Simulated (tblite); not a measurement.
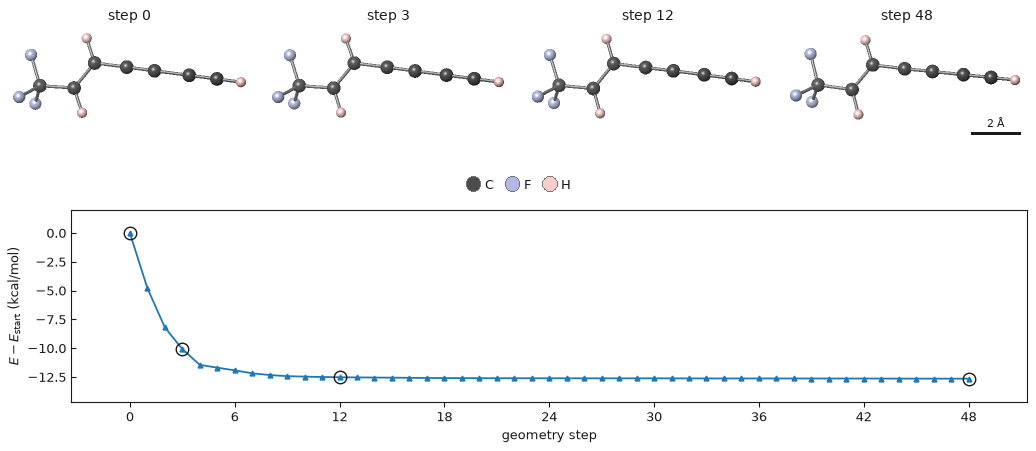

Frames of a relaxation of C$_{7}$H$_{3}$F$_{3}$, marked on the history of the run. Style: ball-and-stick. Shown at a tilt.

Computed with tblite 0.8.0, GFN2-xTB geometry optimisation, gas phase. 

Describe the path.

Answer. The atom that moves furthest after the best rigid fit is an H atom (0.16 Å). Largest moves by element: H 0.16 Å, C 0.14 Å, F 0.12 Å. Among the contacts that change: C–C 1.522 → 1.354 Å, C–F 1.365 → 1.347 Å, C–H 1.097 → 1.079 Å, C–C 1.415 → 1.398 Å. Bond angles that change, for instance: C–C–H 120.2° → 123.1°, C–C–C 125.4° → 122.6°. After 48 geometry steps the energy has fallen by 12.6 kcal/mol. From step 0 to 3: C atoms move most (0.08 Å), energy −10.1 kcal/mol. From step 3 to 12: an H atom moves most (0.10 Å), energy −2.44 kcal/mol. From step 12 to 48: an F atom moves most (0.08 Å), energy −0.12 kcal/mol.

| step | E − E(0), kcal/mol |
| --- | --- |
| 0 | 0.00 |
| 1 | -4.77 |
| 2 | -8.18 |
| 3 | -10.07 |
| 4 | -11.44 |
| 5 | -11.68 |
| 6 | -11.92 |
| 7 | -12.17 |
| 8 | -12.32 |
| 9 | -12.42 |
| 10 | -12.46 |
| 12 | -12.51 |
| 14 | -12.54 |
| 16 | -12.56 |
| 18 | -12.58 |
| 20 | -12.60 |
| 22 | -12.60 |
| 24 | -12.60 |
| 26 | -12.61 |
| 28 | -12.61 |
| 30 | -12.61 |
| 32 | -12.61 |
| 34 | -12.62 |
| 36 | -12.62 |
| 38 | -12.62 |
| 40 | -12.62 |
| 42 | -12.63 |
| 44 | -12.63 |
| 46 | -12.64 |
| 48 | -12.64 |
